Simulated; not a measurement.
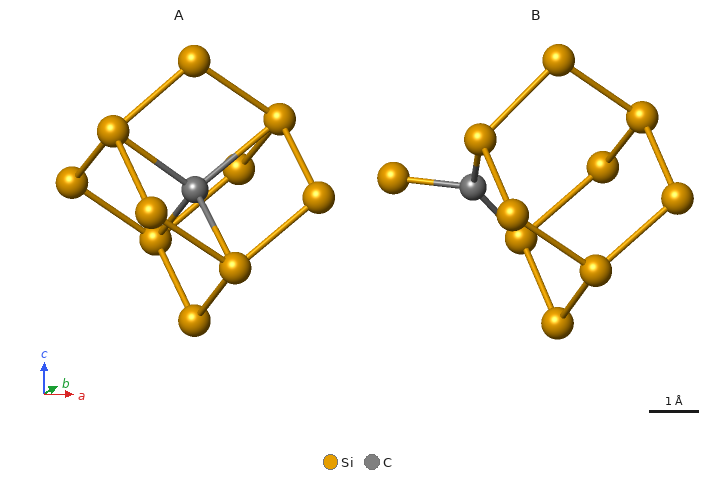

Two geometries of a defect cell of composition Si$_{64}$C (cell charge +4), drawn at one scale. One is the start of a relaxation, the other its converged end. Style: ball-and-stick. Shown: the atoms within 4.2 Å of the atom that moves most (axes of the cell of the calculation (origin shifted)), slightly off an axis.

The calculation used DFT, PBEsol, PAW, plane waves. Settings: plane-wave cutoff 420 eV; k-point mesh 1 × 1 × 1; mesh shifted by (0.25, 0.25, 0.25); no spin polarisation; atoms relaxed in a fixed cell; force threshold 0.03 eV/Å; at most 80 steps.

Which of the two is the end point?

Structure B is the relaxed one. The atoms of the start lie slightly off their symmetric places, so part of the fall in energy undoes that. The energy falls by 2.545 eV per cell of the calculation in 15 accepted moves (16 points after the start). Largest force component: 1.1 eV/Å at the start, 0.0094 eV/Å at the end. The line search rejected the trial step at point 13 of the run. The C atom moves most: 1.73 Å along −a. By element the largest moves are C 1.73 Å, Si 0.80 Å. The cell stays as it was. Among the contacts that change: C–Si 2.351 → 3.794 Å, C–Si 2.334 → 3.727 Å, C–Si 2.713 → 1.782 Å, Si–Si 2.329 → 2.968 Å. New bonds form, among them: C–Si (2.71 → 1.78 Å). Among the angles between lasting bonds that change: Si–C–Si 109.6° → 141.6°.

Limits of the set-up: the cell is charged, on a uniform background, and energies carry no finite-size correction.

Timing: the PBEsol relaxation behind this (65 atoms in its input) took 2.1 min of wall time on 7 threads of Arm Neoverse V2. Command: `dft run in.yaml --threads 7 --pin off --max-ram 13300MiB --runs-dir r --events-out ev --progress --plain`. The host was shared, so the time is rough. The program was a development build.
